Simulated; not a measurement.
# Ba on Al(111): change of the work function, part 2 of 4

Aim: the work function of Al(111) at several coverages of Ba (fcc site), and the dipole that each adsorbate carries.

Plane-wave DFT, PBE, built-in PAW.

So far, work function, upper face (eV): step 2 (the clean slab) 4.02.

### 3. The covered slab, k-mesh 4×4×1, coverage 0.111 ML

System of this step: Ba/Al(111). The cell holds 37 atoms: 36 Al and 1 Ba. Cell: a = 8.591 Å, b = 8.591 Å, c = 27.998 Å, α = 90.0°, β = 90.0°, γ = 60.0°. Vacuum lies along c.

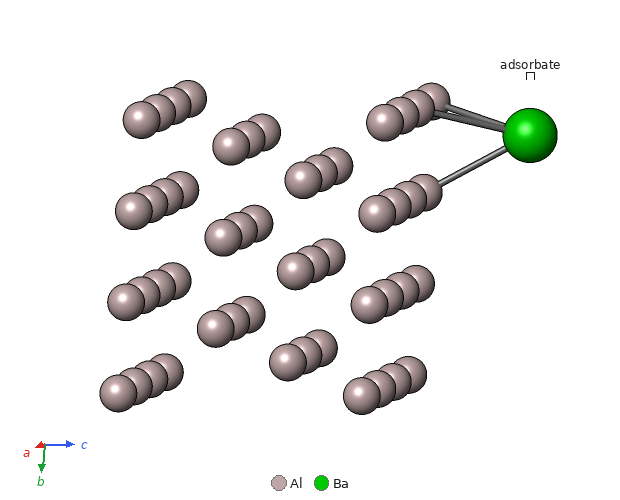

The cell of this step (aluminium light grey, barium green). Bonds to atoms that aren't drawn are left out. Some periodic images of atoms are drawn too.

The clean slab as it ended is repeated in the plane and the adsorbate is set on one face; the cell's size fixes the coverage, and the k-mesh shrinks with it to keep the sampling density about even. Adsorbate and upper layers relax, since the dipole depends on the height.

The input, input.yaml:

```yaml
crystal:
  lattice:
    - [8.5913473915, 0.0, 0.0]
    - [4.2956736957, 7.4403250937, 0.0]
    - [0.0, 0.0, 27.997806067]
  atoms:
    - { symbol: Al, position: [0.0, 0.0, 0.3214537589] }
    - { symbol: Al, position: [0.1111111111, 0.1111111111, 0.4049698952] }
    - { symbol: Al, position: [0.2222222222, 0.2222222222, 0.4866081173] }
    - { symbol: Al, position: [0.0, 0.0, 0.5699558097] }
    - { symbol: Al, position: [0.0, 0.3333333333, 0.3214537589] }
    - { symbol: Al, position: [0.1111111111, 0.4444444444, 0.4049698952] }
    - { symbol: Al, position: [0.2222222222, 0.5555555556, 0.4866081173] }
    - { symbol: Al, position: [0.0, 0.3333333333, 0.5699558097] }
    - { symbol: Al, position: [0.0, 0.6666666667, 0.3214537589] }
    - { symbol: Al, position: [0.1111111111, 0.7777777778, 0.4049698952] }
    - { symbol: Al, position: [0.2222222222, 0.8888888889, 0.4866081173] }
    - { symbol: Al, position: [0.0, 0.6666666667, 0.5699558097] }
    - { symbol: Al, position: [0.3333333333, 0.0, 0.3214537589] }
    - { symbol: Al, position: [0.4444444444, 0.1111111111, 0.4049698952] }
    - { symbol: Al, position: [0.5555555556, 0.2222222222, 0.4866081173] }
    - { symbol: Al, position: [0.3333333333, 0.0, 0.5699558097] }
    - { symbol: Al, position: [0.3333333333, 0.3333333333, 0.3214537589] }
    - { symbol: Al, position: [0.4444444444, 0.4444444444, 0.4049698952] }
    - { symbol: Al, position: [0.5555555556, 0.5555555556, 0.4866081173] }
    - { symbol: Al, position: [0.3333333333, 0.3333333333, 0.5699558097] }
    - { symbol: Al, position: [0.3333333333, 0.6666666667, 0.3214537589] }
    - { symbol: Al, position: [0.4444444444, 0.7777777778, 0.4049698952] }
    - { symbol: Al, position: [0.5555555556, 0.8888888889, 0.4866081173] }
    - { symbol: Al, position: [0.3333333333, 0.6666666667, 0.5699558097] }
    - { symbol: Al, position: [0.6666666667, 0.0, 0.3214537589] }
    - { symbol: Al, position: [0.7777777778, 0.1111111111, 0.4049698952] }
    - { symbol: Al, position: [0.8888888889, 0.2222222222, 0.4866081173] }
    - { symbol: Al, position: [0.6666666667, 0.0, 0.5699558097] }
    - { symbol: Al, position: [0.6666666667, 0.3333333333, 0.3214537589] }
    - { symbol: Al, position: [0.7777777778, 0.4444444444, 0.4049698952] }
    - { symbol: Al, position: [0.8888888889, 0.5555555556, 0.4866081173] }
    - { symbol: Al, position: [0.6666666667, 0.3333333333, 0.5699558097] }
    - { symbol: Al, position: [0.6666666667, 0.6666666667, 0.3214537589] }
    - { symbol: Al, position: [0.7777777778, 0.7777777778, 0.4049698952] }
    - { symbol: Al, position: [0.8888888889, 0.8888888889, 0.4866081173] }
    - { symbol: Al, position: [0.6666666667, 0.6666666667, 0.5699558097] }
    - { symbol: Ba, position: [0.1111111111, 0.1111111111, 0.6785462411] }
kpoints:
  mp_grid: { grid: [4, 4, 1] }
hamiltonian:
  xc: pbe
scf:
  occupations: { method: fermi_dirac, width: 0.1 }
  convergence: { dr2_threshold: 1.0e-08 }
efield:
  axis: 3
  dipole_correction: true
  ramp_position: 0.97
  ramp_width: 0.06
relax:
  f_tol: 0.02
  max_steps: 60
  constraints:
    - { sites: [0, 1, 4, 5, 8, 9, 12, 13, 16, 17, 20, 21, 24, 25, 28, 29, 32, 33] }
output:
  write_potential: true
  write_density: true
  volumetric_format: npy
```

Run with:

```bash
$ dft run input.yaml --threads 2 --pin off --max-ram 4096MiB --backend cpu --events-out ev --progress --plain --runs-dir out
```

Numbers of over 12 decimals in the logs are rounded to 6 here.

What it wrote:

```text
[...]
Crystal: 37 atoms, lattice volume = 1789.687 Å³
Basis set: ecut = 420 eV, 34995 PW (Γ), exchange–correlation on 120×120×384 points (8 copies of the dense FFT grid, shifted against one another)
Bands: 96, of which v1, the nominal top of the filled ones, is band 59 counted from 1 (58 counted from 0)
Symmetry: 6 space group operations
[...]
k-points: 4 of 16 (time reversal used)
[...]
SCF iter   1: F=—  HF=-25293.606556 eV  |F-HF|=—  |Δ(HF+E_count)|=         —  Δρ=2.12e-3  dr2=2.39e0  ethr=1.77e-3  p=0.858 e·Å  D=8.68e-2 V/Å  ΔV_dip=-2.43 eV  dr2_dipole=1.47e0  V_vac-E_F(+/−)=1.55/3.98 eV  ⟨swp⟩=18.5  Hψ=3826  notcnv=0  defer=2
[...]
SCF iter  10: F=-25293.476092 eV  HF=-25293.476092 eV  |F-HF|=2.95e-10  |Δ(HF+E_count)|=   7.16e-9  Δρ=1.30e-7  dr2=1.38e-9  ethr=8.47e-12  p=0.719 e·Å  D=7.27e-2 V/Å  ΔV_dip=-2.04 eV  dr2_dipole=3.14e-10  V_vac-E_F(+/−)=2.00/4.03 eV  ⟨swp⟩=10.5  Hψ=2546  notcnv=0
SCF 1 converged in 10 iterations: F = -25293.476092 eV  dr2 = 1.38e-9
[...]
relax step   1: F+E_penalty+E_count = -25293.47609175 eV  Δ(F+E_penalty+E_count) = +0.000e0 eV  max|allowed force component| = 8.790e-1 eV/Å  Δτ_max = 0.0000 Å  (10 SCF iters, accepted)
[...]
SCF iter   1: F=—  HF=-25293.624886 eV  |F-HF|=—  |Δ(HF+E_count)|=         —  Δρ=1.30e-3  dr2=1.49e-1  ethr=7.98e-5  p=0.719 e·Å  D=7.27e-2 V/Å  ΔV_dip=-2.04 eV  dr2_dipole=2.54e-2  V_vac-E_F(+/−)=2.01/4.05 eV  ⟨swp⟩=1.5  Hψ=1777  notcnv=0  defer=1
[...]
eigensolver tolerance schedule calibrated: the retry pair's looser diagonalisation under-reported the residual by θ = 0.37 (0.23/decade); ethr = c·dr2/N_el runs at the constant in force after the calibration composes with the one it found (an armed cap, an earlier calibration), c = 1.9e-2
[...]
SCF iter   2: F=—  HF=-25293.613264 eV  |F-HF|=—  |Δ(HF+E_count)|=   1.16e-2  Δρ=4.09e-4  dr2=1.21e-2  ethr=2.37e-5  p=0.739 e·Å  D=7.47e-2 V/Å  ΔV_dip=-2.09 eV  dr2_dipole=1.74e-3  V_vac-E_F(+/−)=1.96/4.05 eV  ⟨swp⟩=2.0  Hψ=765  notcnv=0  defer=1
[...]
SCF iter   8: F=-25293.612163 eV  HF=-25293.612163 eV  |F-HF|=1.09e-9  |Δ(HF+E_count)|=   1.93e-8  Δρ=1.46e-7  dr2=8.19e-10  ethr=1.60e-12  p=0.744 e·Å  D=7.52e-2 V/Å  ΔV_dip=-2.11 eV  dr2_dipole=4.60e-11  V_vac-E_F(+/−)=1.94/4.05 eV  ⟨swp⟩=10.2  Hψ=2545  notcnv=0
SCF 2 converged in 8 iterations: F = -25293.612163 eV  dr2 = 8.19e-10
[...]
relax step   2: F+E_penalty+E_count = -25293.61216326 eV  Δ(F+E_penalty+E_count) = -1.361e-1 eV  max|allowed force component| = 4.902e-1 eV/Å  Δτ_max = 0.1944 Å  (8 SCF iters, accepted)
SCF iter   1: F=—  HF=-25293.665080 eV  |F-HF|=—  |Δ(HF+E_count)|=         —  Δρ=1.42e-3  dr2=1.95e-1  ethr=1.14e-3  p=0.744 e·Å  D=7.52e-2 V/Å  ΔV_dip=-2.11 eV  dr2_dipole=4.12e-2  V_vac-E_F(+/−)=1.96/4.07 eV  ⟨swp⟩=7.0  Hψ=1356  notcnv=0  defer=1
[...]
SCF iter   8: F=-25293.644937 eV  HF=-25293.644937 eV  |F-HF|=2.24e-9  |Δ(HF+E_count)|=   5.47e-8  Δρ=2.72e-7  dr2=4.36e-9  ethr=8.47e-12  p=0.745 e·Å  D=7.54e-2 V/Å  ΔV_dip=-2.11 eV  dr2_dipole=6.46e-14  V_vac-E_F(+/−)=1.95/4.06 eV  ⟨swp⟩=10.8  Hψ=2611  notcnv=0
SCF 3 converged in 8 iterations: F = -25293.644937 eV  dr2 = 4.36e-9
relax step   3: F+E_penalty+E_count = -25293.64493672 eV  Δ(F+E_penalty+E_count) = -3.277e-2 eV  max|allowed force component| = 2.870e-1 eV/Å  Δτ_max = 0.1943 Å  (8 SCF iters, accepted)
[...]
relax step   4: F+E_penalty+E_count = -25293.65363470 eV  Δ(F+E_penalty+E_count) = -8.698e-3 eV  max|allowed force component| = 3.265e-2 eV/Å  Δτ_max = 0.0491 Å  (7 SCF iters, accepted)
SCF iter   1: F=—  HF=-25293.654287 eV  |F-HF|=—  |Δ(HF+E_count)|=         —  Δρ=9.12e-5  dr2=5.41e-4  ethr=4.90e-5  p=0.748 e·Å  D=7.56e-2 V/Å  ΔV_dip=-2.12 eV  dr2_dipole=7.56e-5  V_vac-E_F(+/−)=1.94/4.06 eV  ⟨swp⟩=2.0  Hψ=668  notcnv=0
[...]
SCF iter   6: F=-25293.653907 eV  HF=-25293.653907 eV  |F-HF|=1.19e-9  |Δ(HF+E_count)|=   2.83e-8  Δρ=1.60e-7  dr2=1.59e-9  ethr=8.47e-12  p=0.748 e·Å  D=7.56e-2 V/Å  ΔV_dip=-2.12 eV  dr2_dipole=1.04e-11  V_vac-E_F(+/−)=1.95/4.06 eV  ⟨swp⟩=10.8  Hψ=2542  notcnv=0
SCF 5 converged in 6 iterations: F = -25293.653907 eV  dr2 = 1.59e-9
relax step   5: F+E_penalty+E_count = -25293.65390728 eV  Δ(F+E_penalty+E_count) = -2.726e-4 eV  max|allowed force component| = 9.497e-4 eV/Å  Δτ_max = 0.0104 Å  (6 SCF iters, accepted)
NSCF: frozen V_eff on 4 k-points
[...]
SCF converged after 6 iterations
Free energy (F): -25293.653907 eV
[...]
Internal energy: -25293.092439 eV  (E = F + TS)
E sigma→0 (E₀):  -25293.373173 eV
Entropy (-TS):   -0.561468 eV (-15.175 meV/atom)
Fermi energy:    0.982372 eV
Dipole field:    D = 0.075600 V/Å  (p = 0.747715 e·Å, saw-weighted, corrected)
Work function:   Φ+ = 1.9459 eV   Φ− = 4.0625 eV
[...]
--- Forces (eV/Å), atoms counted from 1 ---
  atom   1  Al     0.01075324     0.00620838    -0.00793089
  atom   2  Al     0.00000000     0.00000000    -0.03507458
  atom   3  Al    -0.00003268    -0.00001887     0.00026612
  atom   4  Al    -0.00040713    -0.00023506    -0.00094973
  atom   5  Al     0.00000000    -0.01241677    -0.00793089
  atom   6  Al     0.02078500     0.00884266     0.02534497
  atom   7  Al     0.00038252    -0.00022085     0.00079739
  atom   8  Al    -0.00000000     0.00047012    -0.00094973
  atom   9  Al    -0.01016467     0.00586857    -0.02035701
  atom  10  Al     0.00273453    -0.02242167     0.02534497
  atom  11  Al    -0.00000000     0.00003774     0.00026612
  atom  12  Al    -0.00040710     0.00023504     0.00013208
  atom  13  Al    -0.01075324     0.00620838    -0.00793089
  atom  14  Al     0.01805047     0.01357900     0.02534497
  atom  15  Al    -0.00000000     0.00044170     0.00079739
  atom  16  Al     0.00040713    -0.00023506    -0.00094973
  atom  17  Al    -0.01362799    -0.00786813    -0.00957970
  atom  18  Al    -0.00000000    -0.00000000     0.05755927
  atom  19  Al    -0.00038252    -0.00022085     0.00079739
  atom  20  Al    -0.00013073    -0.00007548     0.00072314
  atom  21  Al    -0.00000000     0.01573625    -0.00957970
  atom  22  Al    -0.00273453    -0.02242167     0.02534497
  atom  23  Al    -0.00079692     0.00046010    -0.00019249
  atom  24  Al    -0.00000000     0.00015095     0.00072314
  atom  25  Al     0.00000000    -0.01173715    -0.02035701
  atom  26  Al    -0.01805047     0.01357900     0.02534497
  atom  27  Al     0.00003268    -0.00001887     0.00026612
  atom  28  Al     0.00000000    -0.00047008     0.00013208
  atom  29  Al     0.01362799    -0.00786813    -0.00957970
  atom  30  Al    -0.02078500     0.00884266     0.02534497
  atom  31  Al     0.00000000    -0.00092021    -0.00019249
  atom  32  Al     0.00013073    -0.00007548     0.00072314
  atom  33  Al     0.01016467     0.00586857    -0.02035701
  atom  34  Al     0.00000000     0.00000000    -0.06259709
  atom  35  Al     0.00079692     0.00046010    -0.00019249
  atom  36  Al     0.00040710     0.00023504     0.00013208
  atom  37  Ba     0.00000000    -0.00000000    -0.00067594
  max |Σ_I F_I| component: 8.18e-6 eV/Å
--- Band table (eV) ---
  k-point 0: bands = [... 55 lower, 0.3492, 0.5525, 0.5525, 0.5882, 0.5931, 0.5931, 0.6130, 1.1886, ... 33 higher]
  k-point 1: bands = [... 55 lower, 0.6197, 0.6336, 0.7339, 0.7531, 0.7748, 0.8403, 0.8925, 1.3550, ... 33 higher]
  k-point 2: bands = [... 55 lower, 0.8111, 0.9436, 1.0013, 1.0745, 1.1829, 1.2220, 1.2315, 1.7003, ... 33 higher]
  k-point 3: bands = [... 55 lower, 0.7137, 1.0032, 1.0496, 1.1299, 1.2532, 1.2736, 1.3197, 1.3679, ... 33 higher]
--- Relaxed structure (5 steps of the walk, 5 accepted, 0 SCFs on fresh bases) ---
  F+E_penalty+E_count = -25293.65390728 eV   max|allowed force component| = 9.497e-4 eV/Å
  atoms:
    - { symbol: Al, position: [1.1111113280699718e-11, 1.1111113280699722e-11, 0.321454] }
    - { symbol: Al, position: [0.111111, 0.111111, 0.4049698952] }
    - { symbol: Al, position: [0.223327, 0.223327, 0.486282] }
    - { symbol: Al, position: [-0.00255927, -0.00255927, 0.567263] }
    - { symbol: Al, position: [1.1111056519297335e-11, 0.333333, 0.321454] }
    - { symbol: Al, position: [0.111111, 0.444444, 0.4049698952] }
    - { symbol: Al, position: [0.222993, 0.555170, 0.488163] }
    - { symbol: Al, position: [-0.00255927, 0.338452, 0.567263] }
    - { symbol: Al, position: [-2.2222224060897133e-11, 0.666667, 0.321454] }
    - { symbol: Al, position: [0.111111, 0.777778, 0.4049698952] }
    - { symbol: Al, position: [0.223327, 0.886679, 0.486282] }
    - { symbol: Al, position: [-0.00028853, 0.666811, 0.571215] }
    - { symbol: Al, position: [0.333333, 1.1111113280699722e-11, 0.321454] }
    - { symbol: Al, position: [0.444444, 0.111111, 0.4049698952] }
    - { symbol: Al, position: [0.555170, 0.222993, 0.488163] }
    - { symbol: Al, position: [0.338452, -0.00255927, 0.567263] }
    - { symbol: Al, position: [0.333333, 0.333333, 0.321454] }
    - { symbol: Al, position: [0.444444, 0.444444, 0.4049698952] }
    - { symbol: Al, position: [0.555170, 0.555170, 0.488163] }
    - { symbol: Al, position: [0.332465, 0.332465, 0.573903] }
    - { symbol: Al, position: [0.333333, 0.666667, 0.321454] }
    - { symbol: Al, position: [0.444444, 0.777778, 0.4049698952] }
    - { symbol: Al, position: [0.557390, 0.887972, 0.486724] }
    - { symbol: Al, position: [0.332465, 0.668403, 0.573903] }
    - { symbol: Al, position: [0.666667, -2.2222204306928902e-11, 0.321454] }
    - { symbol: Al, position: [0.777778, 0.111111, 0.4049698952] }
    - { symbol: Al, position: [0.886679, 0.223327, 0.486282] }
    - { symbol: Al, position: [0.666811, -0.00028853, 0.571215] }
    - { symbol: Al, position: [0.666667, 0.333333, 0.321454] }
    - { symbol: Al, position: [0.777778, 0.444444, 0.4049698952] }
    - { symbol: Al, position: [0.887972, 0.557390, 0.486724] }
    - { symbol: Al, position: [0.668403, 0.332465, 0.573903] }
    - { symbol: Al, position: [0.666667, 0.666667, 0.321454] }
    - { symbol: Al, position: [0.777778, 0.777778, 0.4049698952] }
    - { symbol: Al, position: [0.887972, 0.887972, 0.486724] }
    - { symbol: Al, position: [0.666811, 0.666811, 0.571215] }
    - { symbol: Ba, position: [0.111111, 0.111111, 0.666050] }
```

It took 5.5 min on 2 threads of Arm Neoverse N1, shared host; peak memory 2.2 GiB.

The steps of the relaxation:

```csv
step,energy less that of the first step (eV),largest force component (eV/Å)
1,0.0000,0.8790
2,-0.1361,0.4902
3,-0.1688,0.2870
4,-0.1775,0.0326
5,-0.1778,0.0009
```

Forces are held to the 6 operations that the run works with; a distortion that breaks them can't arise in this run.

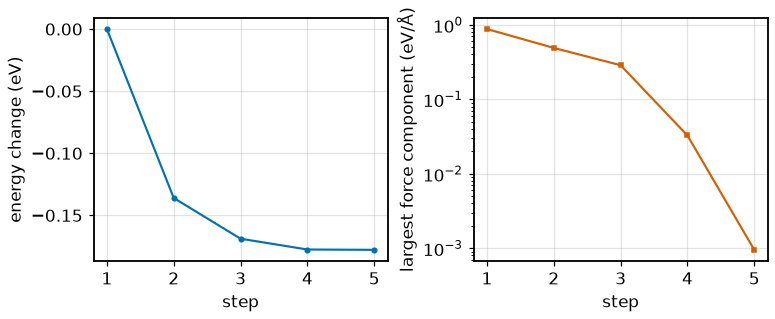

Energy and largest force along the relaxation.

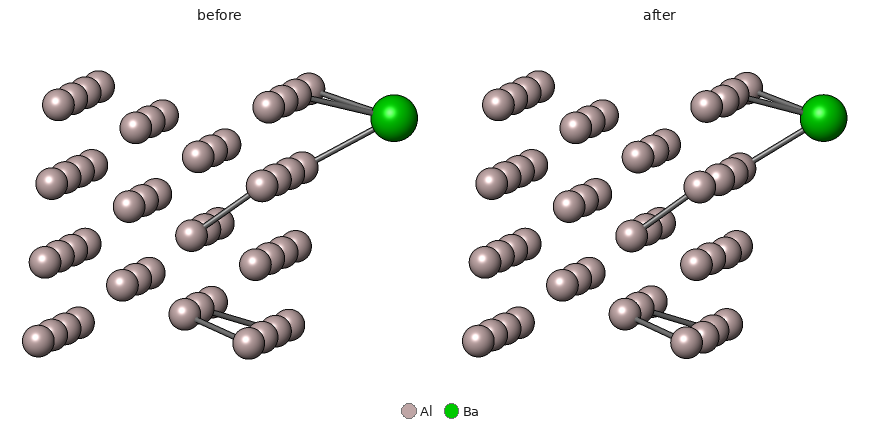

Before and after, at one scale. Bonds to atoms that aren't drawn are left out.

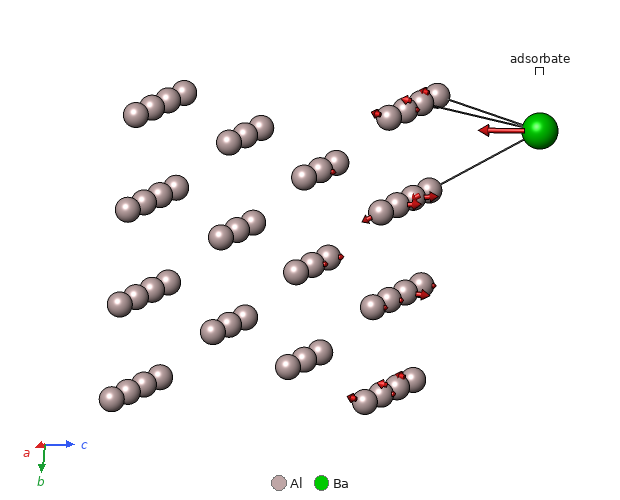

Displacements in the relaxation, exaggerated; the longest in the cell stands for 0.35 Å. Bonds to atoms that aren't drawn are left out. Some periodic images of atoms are drawn too.

The atoms that moved most (Å):

```csv
atom,dx,dy,dz,length
Ba37,0.000,0.000,-0.350,0.350
Al24,0.000,0.013,0.111,0.111
Al20,-0.011,-0.006,0.111,0.111
Al32,0.011,-0.006,0.111,0.111
Al8,0.000,0.038,-0.075,0.084
Al4,-0.033,-0.019,-0.075,0.084
Al16,0.033,-0.019,-0.075,0.084
Al19,-0.005,-0.003,0.044,0.044
```

Final coordinates:

```
Al Ba
1.0
     8.59135    0.00000    0.00000
     4.29567    7.44033    0.00000
     0.00000    0.00000   27.99781
Al Ba
36 1
Direct
  0.00000 0.00000 0.32145
  0.11111 0.11111 0.40497
  0.22333 0.22333 0.48628
  0.99744 0.99744 0.56726
  0.00000 0.33333 0.32145
  0.11111 0.44444 0.40497
  0.22299 0.55517 0.48816
  0.99744 0.33845 0.56726
  0.00000 0.66667 0.32145
  0.11111 0.77778 0.40497
  0.22333 0.88668 0.48628
  0.99971 0.66681 0.57121
  0.33333 0.00000 0.32145
  0.44444 0.11111 0.40497
  0.55517 0.22299 0.48816
  0.33845 0.99744 0.56726
  0.33333 0.33333 0.32145
  0.44444 0.44444 0.40497
  0.55517 0.55517 0.48816
  0.33246 0.33246 0.57390
  0.33333 0.66667 0.32145
  0.44444 0.77778 0.40497
  0.55739 0.88797 0.48672
  0.33246 0.66840 0.57390
  0.66667 0.00000 0.32145
  0.77778 0.11111 0.40497
  0.88668 0.22333 0.48628
  0.66681 0.99971 0.57121
  0.66667 0.33333 0.32145
  0.77778 0.44444 0.40497
  0.88797 0.55739 0.48672
  0.66840 0.33246 0.57390
  0.66667 0.66667 0.32145
  0.77778 0.77778 0.40497
  0.88797 0.88797 0.48672
  0.66681 0.66681 0.57121
  0.11111 0.11111 0.66605
```

Numbers from this step:

* energy at zero smearing: -25293.3732 eV
* work function, upper face: 1.946 eV
* work function, lower face: 4.062 eV
* dipole along the normal: 0.7477 e·Å
* step between the vacuum levels: -2.117 eV

Running mean over 2.338 Å of the planar mean; the ramp of the sawtooth is left out. Table of electron's electrostatic potential energy less the Fermi level by z:

```csv
z (Å),electron's electrostatic potential energy less the Fermi level (eV)
4,4.06
6,3.97
8,-1.34
10,-4.56
12,-4.72
14,-4.59
16,-4.37
18,0.549
20,1.14
22,1.91
24,1.94
```

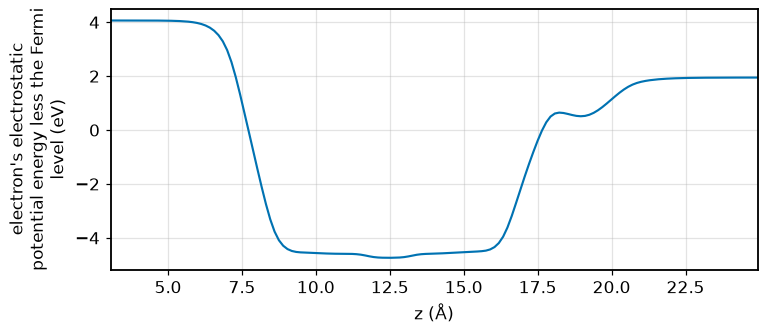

Electron's electrostatic potential energy less the Fermi level against z.

The relaxation took 5 steps and lowered the energy by 0.18 eV; the largest force on the free atoms ends at 9.5e-4 eV/Å.

The covered face has 1.95 eV, -2.07 eV against the clean one; the bare back face has moved by +0.04 eV, a measure of how thin the slab is.

(Part 2 of 4 ends here.)

[Logs are printed without paths, hosts, clocks, repeated set-up lines and the standing remarks that a program may print on its own settings, such as how far it seeks lower states.]

[Hosts, paths, dates, database ids (printed as entryN), source tags and the programs' standing remarks are cut or masked in the printed files.]

[Maps of the electrostatic potential energy from the program leave out the sawtooth potential of an applied field or a dipole correction, so their vacuum need not be flat; planar profiles and work functions include it.]
